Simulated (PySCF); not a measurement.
# NMR shielding calculation of C3H12N2Si

- system: C3H12N2Si
- method: GIAO PBE0/pcSseg-1 NMR shielding, non-relativistic, IEF-PCM methanol (PySCF 2.14.0)

The geometry comes from this level: GFN2-xTB, coordinate held. Figures and captions count atoms from 1; the log counts them from 0 in places.

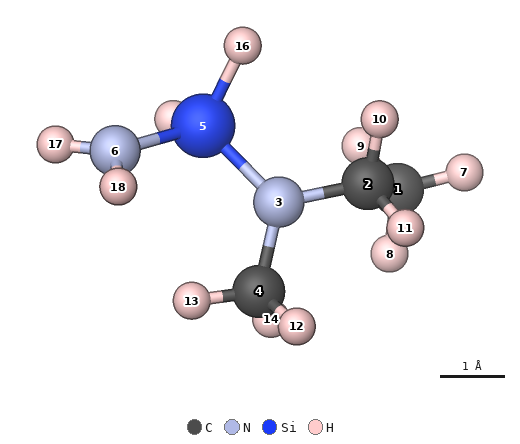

Fig. 1: The structure (ball-and-stick view, seen at a tilt; atoms are numbered from 1 in the order of the input). Bond lengths as drawn: C–C 1.53 Å, C–H 1.09 to 1.10 Å, C–N 1.44 Å, H–N 1.00 Å, H–Si 1.47 Å and N–Si 1.71 to 1.72 Å.

## The input
```
{"job": {"kind": "nmr", "xc": "PBE0", "basis": "pcSseg-1", "solvent": "methanol", "every": 1, "pop": false}, "charge": 0, "multiplicity": 1}
C     -2.150453     0.576864     0.495813
C     -1.036102     0.918843    -0.494511
N      0.122027     0.065853    -0.398088
C     -0.066215    -1.236932    -0.984917
Si     1.297127     0.327882     0.833630
N      2.770842    -0.344156     0.272616
H     -2.972752     1.280615     0.393298
H     -2.532601    -0.425420     0.318862
H     -1.765707     0.628443     1.511225
H     -0.710861     1.945912    -0.315739
H     -1.429376     0.861060    -1.517090
H     -0.367002    -1.133464    -2.032373
H      0.868321    -1.790476    -0.944464
H     -0.831820    -1.826535    -0.467566
H      1.038990    -0.293827     2.144409
H      1.364344     1.787938     0.967182
H      3.404499    -0.842073     0.867689
H      2.963409    -0.486701    -0.701651
```

The first line tells a small driver script what to run in PySCF; the rest is the geometry in Å.

Launched with:
```bash
OMP_NUM_THREADS=1 python <driver script> task.json out
```

## What the program printed
```
coarse grid: 14448 points
cycle   1  E = -520.0432737351  dE =  4.597e-01  |g| = 5.285e-01  |ddm| = 3.592e+00
cycle   2  E = -520.0090882186  dE =  3.419e-02  |g| = 6.662e-01  |ddm| = 1.107e+00
cycle   3  E = -520.1068259504  dE = -9.774e-02  |g| = 5.582e-02  |ddm| = 6.562e-01
cycle   4  E = -520.1073348926  dE = -5.089e-04  |g| = 2.593e-02  |ddm| = 5.735e-02
cycle   5  E = -520.1074769073  dE = -1.420e-04  |g| = 5.821e-03  |ddm| = 2.204e-02
cycle   6  E = -520.1074826778  dE = -5.770e-06  |g| = 2.298e-03  |ddm| = 6.447e-03
final grid: 132000 points
cycle   7  E = -520.1382793030  dE = -3.485e-05  |g| = 9.721e-03  |ddm| = 2.675e-02
cycle   8  E = -520.1382674373  dE =  1.187e-05  |g| = 1.239e-02  |ddm| = 1.695e-02
cycle   9  E = -520.1383002402  dE = -3.280e-05  |g| = 7.692e-04  |ddm| = 9.225e-03
cycle  10  E = -520.1383003651  dE = -1.249e-07  |g| = 2.171e-04  |ddm| = 7.610e-04
cycle  11  E = -520.1383003758  dE = -1.073e-08  |g| = 5.449e-05  |ddm| = 2.425e-04
cycle  12  E = -520.1383003763  dE = -4.854e-10  |g| = 2.547e-05  |ddm| = 5.967e-05
```

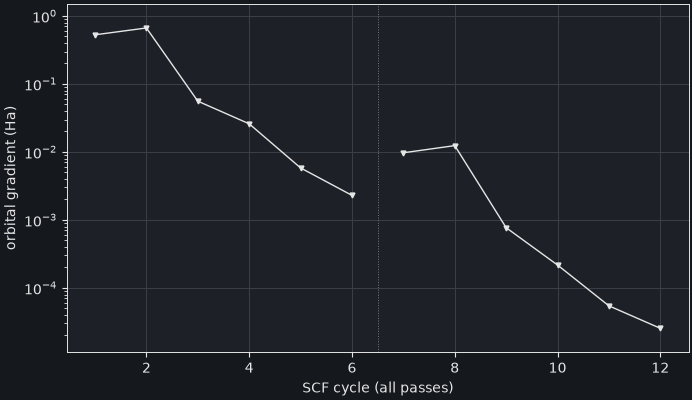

Fig. 2: Convergence of the self-consistent field: orbital gradient against the SCF cycle. The dotted line marks the change from a coarse to the final integration grid. The first 6 cycles use a coarse grid, the final grid takes over at cycle 7, and the field converges after 12 cycles in all.

```
converged SCF energy = -520.1383003763

GIAO shielding tensors (ppm)
atom      isotropic    diamagn.    paramagn.     s11        s22        s33       span
  0 C      171.715     249.345     -77.630    149.646    177.901    187.599     37.953
  1 C      138.070     244.132    -106.061    113.458    130.571    170.182     56.724
  2 N      231.361     328.862     -97.501    196.478    231.390    266.216     69.738
  3 C      152.693     246.575     -93.882    126.578    145.023    186.479     59.901
  4 Si     386.217     881.712    -495.495    347.884    373.555    437.211     89.327
  5 N      259.228     319.863     -60.636    213.381    268.583    295.719     82.337
  6 H       30.842      28.751       2.091     26.707     27.659     38.158     11.451
  7 H       29.913      30.673      -0.760     25.087     29.783     34.869      9.783
  8 H       31.137      31.129       0.008     26.697     30.182     36.534      9.837
  9 H       28.372      31.539      -3.166     23.079     28.352     33.685     10.606
 10 H       28.912      30.920      -2.009     23.676     28.599     34.460     10.784
 11 H       29.466      30.541      -1.075     25.200     26.716     36.483     11.283
 12 H       28.489      31.696      -3.207     22.855     29.090     33.522     10.667
 13 H       28.862      31.179      -2.317     23.819     27.279     35.487     11.668
 14 H       26.568      31.219      -4.651     22.713     25.292     31.699      8.986
 15 H       26.772      31.610      -4.838     22.804     25.943     31.569      8.765
 16 H       31.035      30.194       0.841     23.856     25.675     43.575     19.719
 17 H       31.269      32.245      -0.976     23.726     28.370     41.710     17.985
```

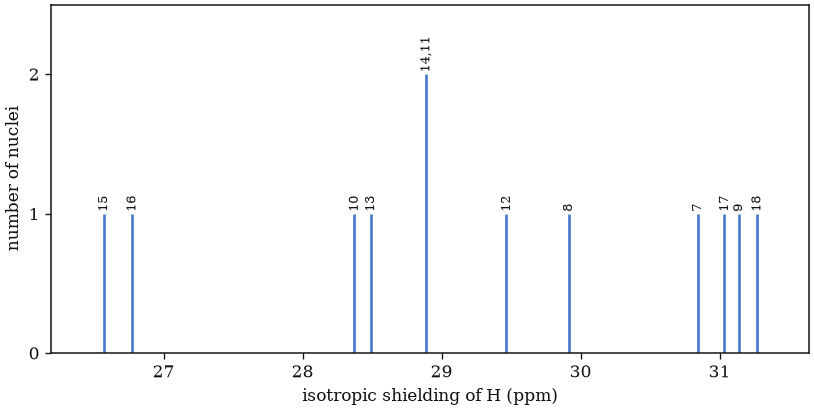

Fig. 3: Isotropic shieldings of the hydrogen nuclei in this fixed geometry, labelled by atom number; shielding grows to the right, so chemical shift grows to the left. The least shielded is H15 (26.6 ppm), the most shielded H18 (31.3 ppm).

## Results in brief

| quantity | value |
| --- | --- |
| outcome | converged |
| total energy | −520.138300 hartree |
| HOMO | −6.18 eV |
| LUMO | 1.31 eV |
| dipole moment | 1.63 D |
| isotropic shielding, C | 138.1 to 171.7 ppm |
| isotropic shielding, N | 231.4 to 259.2 ppm |
| isotropic shielding, Si | 386.2 ppm |
| isotropic shielding, H | 26.6 to 31.3 ppm |
| hardware | 1 CPU thread, shared host |
| wall time | 21 s |
| peak memory | 0.87 GiB |

Hardware used: one thread of Intel Xeon Platinum 8488C. The machine was shared with other jobs.
